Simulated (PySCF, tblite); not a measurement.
# C₄H₂N₂: Lewis adducts, NMR shifts

What do calculations give for the Lewis adducts, NMR shifts of C₄H₂N₂ (`C=C(C#N)C#N`)?

Computed with tblite 0.8.0 and PySCF 2.14.0 and routines of our own; the level stands in each step. Atoms count from 0.

## 1. The starting structure

8 atoms, charge 0, multiplicity 1; geometry from: start built from the parent or by distance geometry.

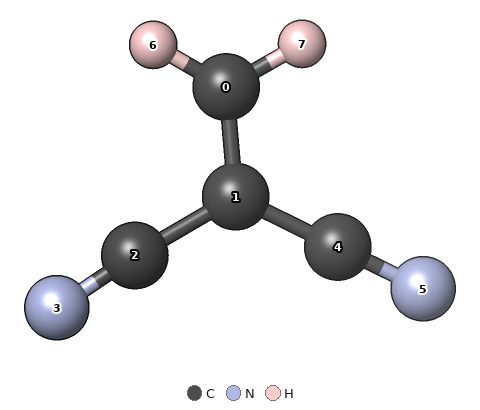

The starting geometry (carbon dark grey, nitrogen light blue, hydrogen pink).

## 2. Relaxing the molecule with GFN2-xTB

What the job is given:

```
{"job": {"kind": "relax", "xc": "GFN2-xTB", "basis": "xTB"}, "charge": 0, "multiplicity": 1}
C     -0.084800    -1.128900     0.374500
C      0.001100     0.148400    -0.069500
C      1.349000     0.689500    -0.116500
N      2.401200     1.172500    -0.218100
C     -1.157700     0.885200    -0.399700
N     -2.128700     1.487300    -0.705100
H      0.733200    -1.720900     0.653000
H     -1.095100    -1.514400     0.432300
```

Launch:

```
OMP_NUM_THREADS=1 python redox_run.py task.json out
```

One launch serves the whole session: the jobs run in the order shown.

Log:

```text
step      E/eV     max force
  0    -416.16775    4.318
  1    -415.69255   15.330
  2    -416.33285    1.867
  3    -416.35439    1.528
  4    -416.37205    1.421
  5    -416.39175    0.641
  6    -416.39783    0.238
  7    -416.39974    0.105
  8    -416.40051    0.104
  9    -416.40241    0.150
 10    -416.40400    0.187
 11    -416.40598    0.158
 12    -416.40795    0.162
 13    -416.41017    0.179
 14    -416.41210    0.132
 15    -416.41354    0.123
 16    -416.41471    0.114
 17    -416.41568    0.096
 18    -416.41617    0.067
 19    -416.41634    0.038
 20    -416.41640    0.027
 21    -416.41644    0.024
 22    -416.41647    0.011
 23    -416.41647    0.006
```

Hardware: 1 thread of Arm Neoverse V1, shared host.

Relaxation path: (the energy doesn't fall at every step)

```csv
step,energy from step 0 (eV),largest force (eV/Å)
0,0.0000,4.3177
1,0.4752,15.3295
2,-0.1651,1.8666
3,-0.1866,1.5283
4,-0.2043,1.4209
5,-0.2240,0.6414
6,-0.2301,0.2378
7,-0.2320,0.1052
8,-0.2328,0.1042
9,-0.2347,0.1503
10,-0.2362,0.1870
11,-0.2382,0.1585
12,-0.2402,0.1620
13,-0.2424,0.1795
14,-0.2443,0.1323
15,-0.2458,0.1226
16,-0.2470,0.1140
17,-0.2479,0.0964
18,-0.2484,0.0671
19,-0.2486,0.0383
20,-0.2486,0.0267
21,-0.2487,0.0236
22,-0.2487,0.0111
23,-0.2487,0.0062
```

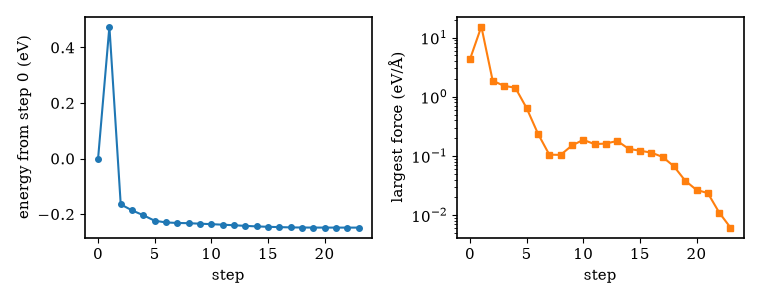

Energy and largest force along the relaxation.

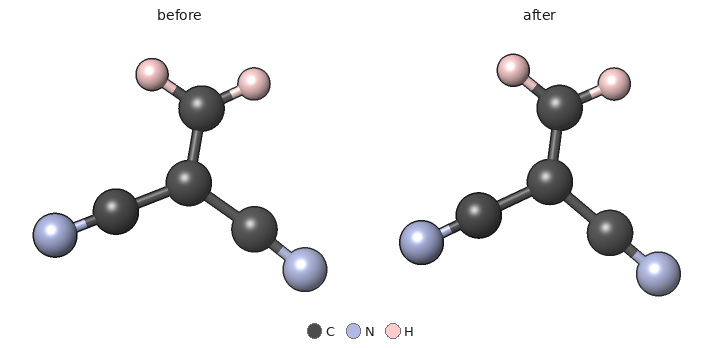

Before and after, at one scale.

Close pairs (by a distance rule), those that changed most:

```csv
bond,before (Å),after (Å),change (Å)
C4–N5,1.183,1.144,-0.039
C1–C2,1.453,1.421,-0.032
C0–H6,1.047,1.077,+0.030
C2–N3,1.162,1.144,-0.018
C0–C1,1.355,1.337,-0.018
C1–C4,1.412,1.421,+0.009
C0–H7,1.083,1.077,-0.006
```

The end geometry stands in the next job.

## 3. Vibrational analysis with GFN2-xTB

What the job is given:

```
{"job": {"kind": "ir", "xc": "GFN2-xTB", "basis": "xTB"}, "charge": 0, "multiplicity": 1}
C     -0.125385    -1.158709     0.385793
C      0.011791     0.101172    -0.040921
C      1.280088     0.733076    -0.152929
N      2.301301     1.241080    -0.242867
C     -1.097455     0.908216    -0.412822
N     -1.988828     1.560109    -0.712014
H      0.733017    -1.747676     0.662709
H     -1.096415    -1.618444     0.463922
```

Log:

```text
mode    cm-1     km/mol
  1     125.4     10.03
  2     213.0     13.82
  3     223.4      0.38
  4     343.4      0.00
  5     477.5      2.19
  6     571.8      4.93
  7     626.7      7.51
  8     709.3      0.00
  9     773.7      0.02
 10     912.8     26.62
 11     935.7      6.69
 12    1237.7      2.27
 13    1377.3      3.93
 14    1630.4      3.53
 15    2370.1    179.38
 16    2395.2     50.89
 17    3107.2      0.09
 18    3142.4      5.19
ZPE 126.643  H(298)-E 144.447  G(298)-E 51.334 kJ/mol  S 312.30 J/(mol K)
```

Which atoms move in the most intense modes:

```csv
cm⁻¹,km/mol,atoms
125,10.0,"N5 37 %, N3 37 %"
213,13.8,"C1 26 %, N5 15 %, N3 15 %, C4 14 %"
627,7.5,"C1 54 %, C4 20 %, C2 20 %"
913,26.6,"H6 38 %, H7 38 %, C0 23 %"
936,6.7,"H7 30 %, H6 30 %, C0 19 %"
2370,179.4,"C4 30 %, C2 30 %, N5 20 %, N3 20 %"
2395,50.9,"C2 30 %, C4 30 %, N3 20 %, N5 20 %"
3142,5.2,"H7 45 %, H6 45 %, C0 10 %"
```

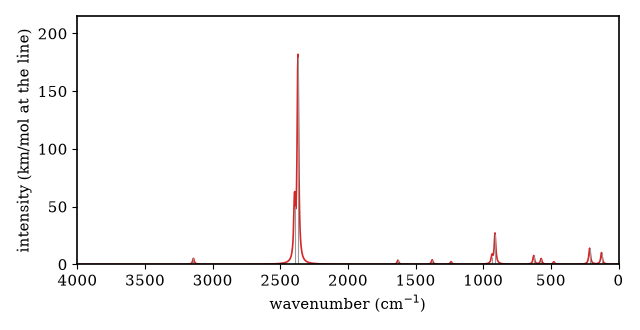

The infrared spectrum from these modes, unscaled. Lines are broadened to a width of 14 cm⁻¹ (Lorentzian).

## 4. Optimising the geometry at PBE0-D3(BJ)/ma-def2-SVP

Settings changed since step 3:

```diff
@@ -1,2 +1,2 @@
-{"job": {"kind": "ir", "xc": "GFN2-xTB", "basis": "xTB"}, "charge": 0, "multiplicity": 1}
+{"job": {"xc": "PBE0", "basis": "ma-def2-SVP", "d3": "d3bj", "grid": 1, "kind": "geom"}, "charge": 0, "multiplicity": 1}
 C     -0.125385    -1.158709     0.385793
```

Log:

```text
step   0  E = -262.56187645  max force = 0.031497
step   1  E = -262.56367938  max force = 0.001229
step   2  E = -262.56369560  max force = 0.000272
step   3  E = -262.56369813  max force = 0.000172
optimisation converged
```

Wall time 14 s (1 thread of Arm Neoverse V1, shared host).

Step by step:

```csv
step,energy from step 0 (eV),largest force component (eV/Å)
0,0.0000,1.6196
1,-0.0491,0.0632
2,-0.0495,0.0140
3,-0.0496,0.0088
```

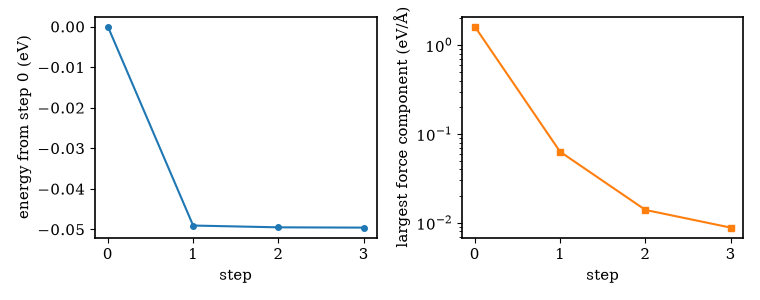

Energy and force, step by step.

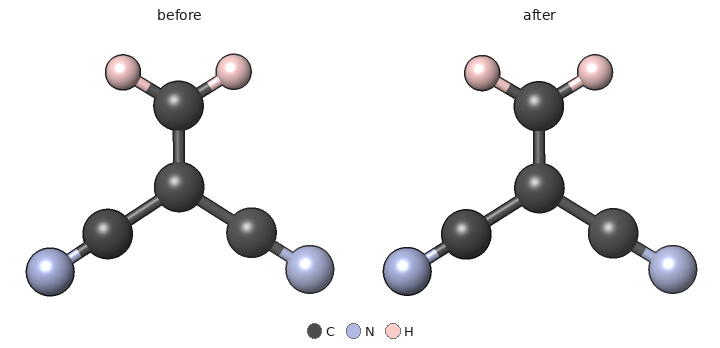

The geometry before (left) and after (right).

Close pairs (by a distance rule), those that changed most:

```csv
bond,before (Å),after (Å),change (Å)
C1–C4,1.421,1.437,+0.016
C1–C2,1.421,1.437,+0.016
C0–H7,1.077,1.091,+0.014
C0–H6,1.077,1.091,+0.014
C4–N5,1.144,1.158,+0.014
C2–N3,1.144,1.158,+0.014
C0–C1,1.337,1.347,+0.009
```

The end geometry stands in the next job.

```csv
at the end point,value
point group (found at 0.08 Å tolerance),C2v
"rotational constants (GHz, main isotopes)","6.520, 2.892, 2.003"
dipole moment (D),4.46
```

## 5. Harmonic vibrations (C₄H₂N₂): PBE0-D3(BJ)/ma-def2-SVP

What the job is given:

```
{"job": {"xc": "PBE0", "basis": "ma-def2-SVP", "d3": "d3bj", "grid": 2, "kind": "hessian"}, "charge": 0, "multiplicity": 1}
C     -0.122822    -1.159406     0.381492
C      0.014631     0.111402    -0.041868
C      1.305142     0.733794    -0.151592
N      2.347583     1.230451    -0.237959
C     -1.121839     0.912064    -0.405402
N     -2.040854     1.553358    -0.696921
H      0.752734    -1.750981     0.653767
H     -1.111652    -1.614431     0.457851
```

Log:

```text
coarse grid: 7712 points
cycle   1  E = -262.4499173170  dE =  8.280e-01  |g| = 5.566e-01  |ddm| = 5.100e+00
cycle   2  E = -262.0156709501  dE =  4.342e-01  |g| = 1.487e+00  |ddm| = 2.532e+00
cycle   3  E = -262.5297870402  dE = -5.141e-01  |g| = 4.620e-02  |ddm| = 1.410e+00
cycle   4  E = -262.5299799342  dE = -1.929e-04  |g| = 3.450e-02  |ddm| = 1.355e-01
cycle   5  E = -262.5302681529  dE = -2.882e-04  |g| = 1.136e-02  |ddm| = 7.897e-02
cycle   6  E = -262.5303069975  dE = -3.884e-05  |g| = 1.209e-03  |ddm| = 4.593e-02
cycle   7  E = -262.5303073275  dE = -3.300e-07  |g| = 4.313e-04  |ddm| = 2.545e-03
final grid: 77560 points
cycle   8  E = -262.5637250236  dE = -1.232e-05  |g| = 3.959e-03  |ddm| = 5.971e-02
cycle   9  E = -262.5637260128  dE = -9.892e-07  |g| = 3.646e-03  |ddm| = 1.761e-02
cycle  10  E = -262.5637291517  dE = -3.139e-06  |g| = 9.675e-04  |ddm| = 5.651e-03
cycle  11  E = -262.5637293575  dE = -2.058e-07  |g| = 2.916e-04  |ddm| = 2.168e-03
cycle  12  E = -262.5637293760  dE = -1.848e-08  |g| = 7.423e-05  |ddm| = 4.535e-04
cycle  13  E = -262.5637293772  dE = -1.223e-09  |g| = 3.214e-05  |ddm| = 2.600e-04
cycle  14  E = -262.5637293775  dE = -2.712e-10  |g| = 4.110e-06  |ddm| = 4.767e-05
cycle  15  E = -262.5637293775  dE = -3.695e-12  |g| = 2.389e-06  |ddm| = 1.013e-05
converged SCF energy = -262.5637293775

mode    cm-1
  1     142.5
  2     238.1
  3     252.7
  4     382.2
  5     510.5
  6     610.0
  7     690.6
  8     754.9
  9     767.5
 10     955.2
 11     995.6
 12    1302.8
 13    1413.1
 14    1681.5
 15    2397.9
 16    2402.8
 17    3192.6
 18    3312.6
ZPE 131.609  H(298)-E 148.718  G(298)-E 56.921 kJ/mol  S 307.89 J/(mol K)
```

It took 2 min on 1 thread of Arm Neoverse V1, shared host; peak memory 1.7 GiB.

Zero-point energy 131.61 kJ/mol (xTB gave 126.64).

## 6. Single point (C4H2N2): wB97X-D3(BJ)/ma-def2-TZVP

Geometry: PBE0-D3(BJ)/ma-def2-SVP.

Settings changed since step 5:

```diff
@@ -1,2 +1,2 @@
-{"job": {"xc": "PBE0", "basis": "ma-def2-SVP", "d3": "d3bj", "grid": 2, "kind": "hessian"}, "charge": 0, "multiplicity": 1}
+{"job": {"kind": "sp", "xc": "wB97X", "basis": "ma-def2-TZVP", "d3": "d3bj", "grid": 2}, "charge": 0, "multiplicity": 1}
 C     -0.122822    -1.159406     0.381492
```

Log:

```text
coarse grid: 7712 points
cycle   1  E = -263.1209334577  dE =  1.007e+00  |g| = 7.438e-01  |ddm| = 2.551e+00
cycle   2  E = -262.9224592043  dE =  1.985e-01  |g| = 1.290e+00  |ddm| = 1.357e+00
cycle   3  E = -263.2673602463  dE = -3.449e-01  |g| = 5.814e-02  |ddm| = 6.913e-01
cycle   4  E = -263.2683413562  dE = -9.811e-04  |g| = 2.190e-02  |ddm| = 1.683e-01
cycle   5  E = -263.2684643307  dE = -1.230e-04  |g| = 8.927e-03  |ddm| = 2.992e-02
cycle   6  E = -263.2684868079  dE = -2.248e-05  |g| = 2.055e-03  |ddm| = 1.656e-02
cycle   7  E = -263.2684882863  dE = -1.478e-06  |g| = 7.609e-04  |ddm| = 4.394e-03
final grid: 77560 points
cycle   8  E = -263.2505787861  dE = -3.017e-05  |g| = 1.799e-03  |ddm| = 1.031e-01
cycle   9  E = -263.2505792543  dE = -4.682e-07  |g| = 1.365e-03  |ddm| = 5.953e-03
cycle  10  E = -263.2505796203  dE = -3.661e-07  |g| = 5.365e-04  |ddm| = 1.222e-03
cycle  11  E = -263.2505796738  dE = -5.342e-08  |g| = 2.766e-04  |ddm| = 4.599e-04
cycle  12  E = -263.2505796898  dE = -1.603e-08  |g| = 4.104e-05  |ddm| = 2.243e-04
cycle  13  E = -263.2505796904  dE = -5.876e-10  |g| = 1.373e-05  |ddm| = 8.886e-05
converged SCF energy = -263.2505796904
```

Wall time 7.7 s (1 thread of Arm Neoverse V1, shared host); peak memory 0.89 GiB.

## 7. Optimising the geometry with GFN2-xTB

This step treats C₄H₃N₂−, `CC(=C=[N-])C#N`.

What the job is given:

```
{"job": {"kind": "relax", "xc": "GFN2-xTB", "basis": "xTB"}, "charge": -1, "multiplicity": 1}
C     -0.106600    -1.165500     0.376200
C      0.003900     0.120100    -0.064900
C      1.322600     0.726200    -0.148400
N      2.345100     1.245100    -0.258600
C     -1.125100     0.908200    -0.394100
N     -2.051900     1.551600    -0.705700
H      0.753200    -1.745200     0.642800
H     -1.100200    -1.605400     0.462900
H     -0.184700    -0.808700     1.420700
```

Log:

```text
step      E/eV     max force
  0    -435.12605   10.152
  1    -435.78424    9.465
  2    -436.27279    5.546
  3    -436.74133    2.049
  4    -436.84970    3.936
  5    -437.05304    1.372
  6    -437.11430    0.747
  7    -437.14625    0.445
  8    -437.15724    0.315
  9    -437.16523    0.230
 10    -437.17054    0.199
 11    -437.17765    0.332
 12    -437.18440    0.302
 13    -437.18902    0.204
 14    -437.19279    0.189
 15    -437.19757    0.266
 16    -437.20296    0.366
 17    -437.20811    0.298
 18    -437.21129    0.103
 19    -437.21215    0.058
 20    -437.21242    0.055
 21    -437.21265    0.046
 22    -437.21278    0.026
 23    -437.21282    0.009
```

Along the way:

```csv
step,energy from step 0 (eV),largest force (eV/Å)
0,0.0000,10.1519
1,-0.6582,9.4651
2,-1.1467,5.5456
3,-1.6153,2.0493
4,-1.7236,3.9364
5,-1.9270,1.3722
6,-1.9882,0.7466
7,-2.0202,0.4448
8,-2.0312,0.3152
9,-2.0392,0.2300
10,-2.0445,0.1993
11,-2.0516,0.3321
12,-2.0583,0.3024
13,-2.0630,0.2037
14,-2.0667,0.1889
15,-2.0715,0.2661
16,-2.0769,0.3664
17,-2.0821,0.2978
18,-2.0852,0.1026
19,-2.0861,0.0577
20,-2.0864,0.0549
21,-2.0866,0.0458
22,-2.0867,0.0257
23,-2.0868,0.0094
```

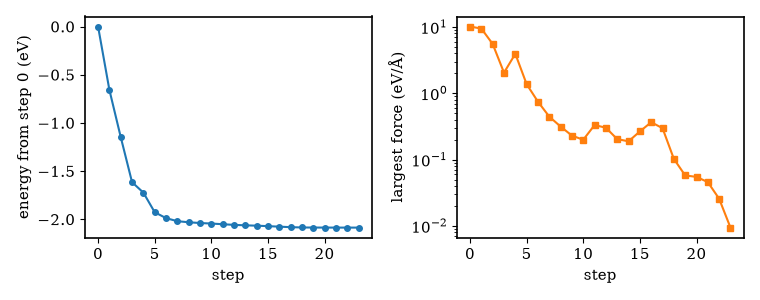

Energy and force, step by step.

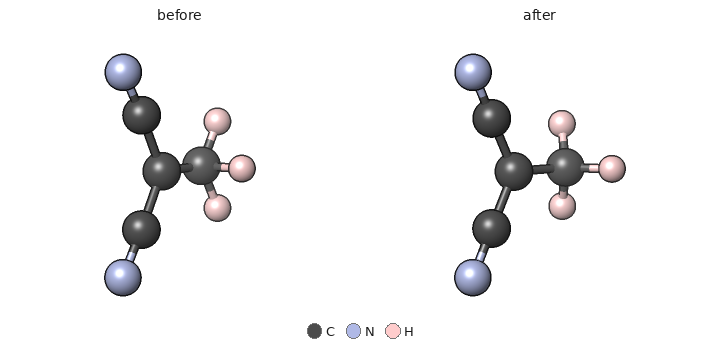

Before and after, at one scale.

Close pairs (by a distance rule), those that changed most:

```csv
bond,before (Å),after (Å),change (Å)
C0–C1,1.364,1.512,+0.148
C1–C2,1.454,1.369,-0.085
C1–C4,1.416,1.369,-0.047
C0–H6,1.071,1.094,+0.023
C2–N3,1.152,1.167,+0.015
C0–H8,1.107,1.101,-0.006
C4–N5,1.170,1.167,-0.004
C0–H7,1.090,1.094,+0.003
```

The end geometry stands in the next job.

## 8. Infrared spectrum with GFN2-xTB

What the job is given:

```
{"job": {"kind": "ir", "xc": "GFN2-xTB", "basis": "xTB"}, "charge": -1, "multiplicity": 1}
C     -0.137194    -1.094642     0.651048
C      0.025460     0.243465    -0.034016
C      1.276219     0.773894    -0.200313
N      2.353975     1.197601    -0.343590
C     -1.081958     0.938710    -0.438427
N     -2.040964     1.504586    -0.787433
H      0.726913    -1.734830     0.452242
H     -1.034206    -1.603856     0.287969
H     -0.231923    -0.998505     1.743505
```

Log:

```text
mode    cm-1     km/mol
  1     -16.3      0.01
  2     135.4     14.67
  3     191.6      4.45
  4     212.0      0.02
  5     436.1     60.63
  6     443.3      0.20
  7     489.6      7.17
  8     589.2      8.94
  9     747.4      1.08
 10     998.4     12.28
 11    1038.1      2.14
 12    1243.4      2.01
 13    1375.2     34.38
 14    1401.3     24.28
 15    1503.5      3.46
 16    1523.8      0.00
 17    2269.2   1360.65
 18    2317.8    215.89
 19    2833.9    158.46
 20    2947.6     87.29
 21    2955.5     90.37
ZPE 153.533  H(298)-E 173.529  G(298)-E 72.834 kJ/mol  S 337.73 J/(mol K)
```

The strongest bands and the atoms that carry them (share of the mass-weighted mode):

```csv
cm⁻¹,km/mol,atoms
436,60.6,"C4 30 %, C2 29 %, C1 26 %"
1375,34.4,C1 72 %
1401,24.3,"H6 30 %, H7 30 %, H8 25 %, C0 14 %"
2269,1360.7,"C4 31 %, C2 31 %, N5 17 %, N3 17 %"
2318,215.9,"C2 32 %, C4 32 %, N3 17 %, N5 17 %"
2834,158.5,H8 90 %
2948,87.3,"H6 58 %, H7 34 %"
2956,90.4,"H7 59 %, H6 35 %"
```

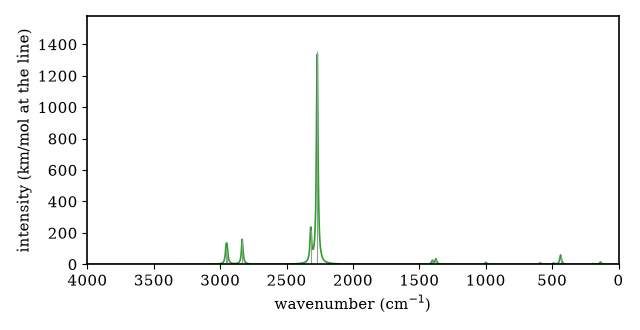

The infrared spectrum from these modes, unscaled. Lines are broadened to a width of 14 cm⁻¹ (Lorentzian).

(Continued in part 2 of 4.)
